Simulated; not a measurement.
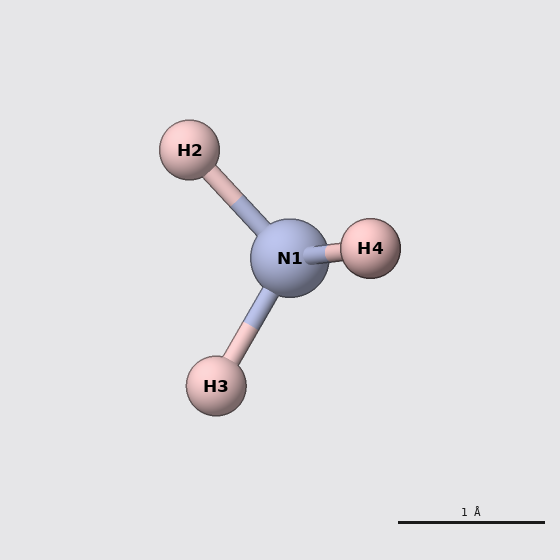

Orthographic view with a scale bar. The geometry was computed by an optimisation with PBE0-D4/def2-TZVP. No frequency run is at hand to confirm it as a minimum.

Give an XYZ file in the frame of the picture: x to the right, y up, z towards the viewer, origin at the mean of the atomic positions.

```xyz
4
NH3
N    0.16   0.02  -0.23
H   -0.53   0.76  -0.20
H   -0.34  -0.86  -0.19
H    0.71   0.08   0.61
```

The PBE0-D4/def2-TZVP relaxation behind this (4 atoms in its input) took 1.2 s of wall time on 2 threads of Arm Neoverse V2. The host was shared with other jobs. The program was a development build.
